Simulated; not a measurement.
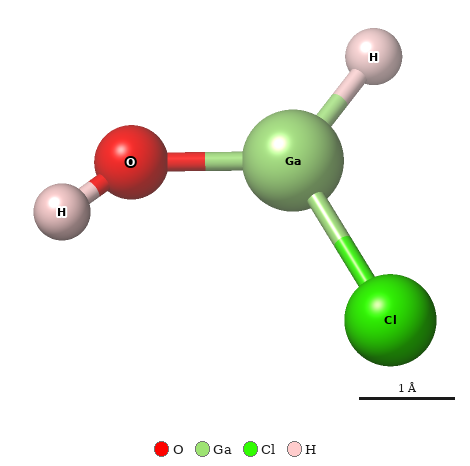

Fig. 1: The input geometry (ball-and-stick view, seen at a tilt). Sticks mark near contacts.

Frequency calculation of GaH2ClO

System: GaH2ClO, SMILES [OH][GaH][Cl].
Method: HF/3-21G, RHF.

The geometry was optimised with HF/3-21G.

Input:
```yaml
basis:
  gaussian:
    orbitals: 3-21G.json
crystal:
  periodic: [false, false, false]
  atoms:
    - {symbol: O, position_ang: [-1.100862, 0.410343, -0.467645]}
    - {symbol: Ga, position_ang: [0.467849, 0.187895, 0.147202]}
    - {symbol: Cl, position_ang: [1.095962, -1.921452, 0.574247]}
    - {symbol: H, position_ang: [-1.872258, -0.094214, -0.715063]}
    - {symbol: H, position_ang: [1.459310, 1.343727, 0.419758]}
hamiltonian:
  xc: hf
phonons:
  temperatures:
    t_min: 298.15
    t_max: 298.15
    t_step: 1
```

Machine: 1 thread of Arm Neoverse V1, 112 GiB of memory available, shared host.

Run as:
```bash
dft run molecule.yaml --threads 1 --pin off --max-ram 3480MiB --events-out events.jsonl --progress --plain --runs-dir runs
```

The program's output:
```
Functional definition: HF
  name "HF"
  exchange = exact_x
  correlation = 0
512 factors; integrals over basis functions are off by at most 1.7e-4 eV
mean field evaluation 1: about -66580.3700 eV, gradient 3.5e1 eV
mean field evaluation 2: about -66580.4245 eV, gradient 3.5e1 eV
mean field evaluation 4: about -66582.8581 eV, gradient 1.8e0 eV
mean field evaluation 8: about -66582.8785 eV, gradient 9.6e-2 eV
mean field -66582.87858587 eV, -2446.8756565347 hartree, gradient 1.8e-5 eV, S^2 0.000000; 0 other end points of the search recorded, 0 dependent functions left out
the calculation of the forces begins
reference -66582.87858587 eV, -2446.8756565347 hartree; 29, 29 occupied and 20, 20 virtual orbitals, 512 factors
these checks for a lower state are left out or cut short: stability, starts, cluster_reference, orbital_swaps, neighbouring_geometries, increment
512 factors; integrals over basis functions are off by at most 1.7e-4 eV
mean field evaluation 16: about -66582.7850 eV, gradient 9.2e-4 eV
mean field -66582.87835840 eV, -2446.8756481754 hartree, gradient 2.9e-6 eV, S^2 0.000000; 0 other end points of the search recorded, 0 dependent functions left out
[... from here on the field's lines of each further geometry are left out, up to the last ...]
the calculation of the forces begins
reference -66582.87858184 eV, -2446.8756563867 hartree; 29, 29 occupied and 20, 20 virtual orbitals, 512 factors
these checks for a lower state are left out or cut short: stability, starts, cluster_reference, orbital_swaps, neighbouring_geometries, increment
512 factors; integrals over basis functions are off by at most 1.7e-4 eV
mean field -66582.87858157 eV, -2446.8756563765 hartree, gradient 2.9e-6 eV, S^2 0.000000; 0 other end points of the search recorded, 0 dependent functions left out
the calculation of the forces begins
reference -66582.87858157 eV, -2446.8756563765 hartree; 29, 29 occupied and 20, 20 virtual orbitals, 512 factors
Total energy: -66582.87858587 eV, -2446.8756565347 hartree
Atom 0 at    -1.100862     0.410343    -0.467645 Å, force     0.000500     0.000250     0.000133 eV/Å
Atom 1 at     0.467849     0.187895     0.147202 Å, force     0.000007    -0.000221     0.000057 eV/Å
Atom 2 at     1.095962    -1.921452     0.574247 Å, force    -0.000118     0.000096    -0.000063 eV/Å
Atom 3 at    -1.872258    -0.094214    -0.715063 Å, force    -0.000625    -0.000384    -0.000186 eV/Å
Atom 4 at     1.459310     1.343727     0.419758 Å, force     0.000237     0.000259     0.000059 eV/Å
Dipole moment:    -0.313339     0.442620    -0.158481 e Å
Vibrations: 192.42 402.06 403.59 492.82 512.23 723.43 908.55 2033.14 4051.91 cm⁻¹, zero-point energy 0.602572 eV
```

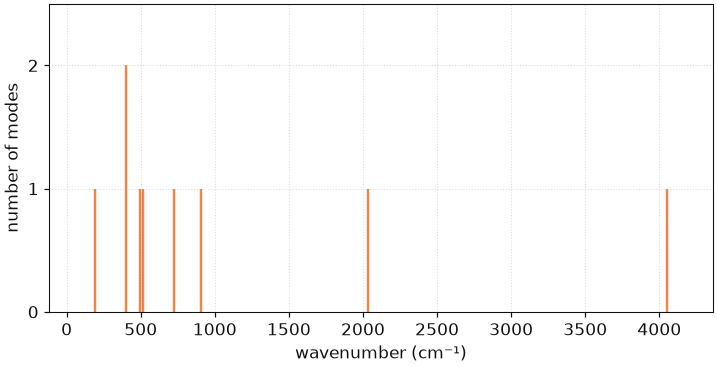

Fig. 2: Harmonic vibrational wavenumbers from the force constants; neighbouring modes closer than 18 cm⁻¹ are counted in one stick. 9 modes from 192 to 4052 cm⁻¹, none imaginary.

Results in brief:

| quantity | value |
| --- | --- |
| outcome | converged |
| total energy | −2446.875657 hartree |
| basis functions | 49 |
| largest force | 0.001 eV/Å |
| zero-point energy | 0.022144 hartree |
| dipole moment | 2.71 D |
| wavenumbers, lowest and highest | 192 and 4052 cm⁻¹ |
| wall time | 15 s |
| peak memory | 0.09 GiB |
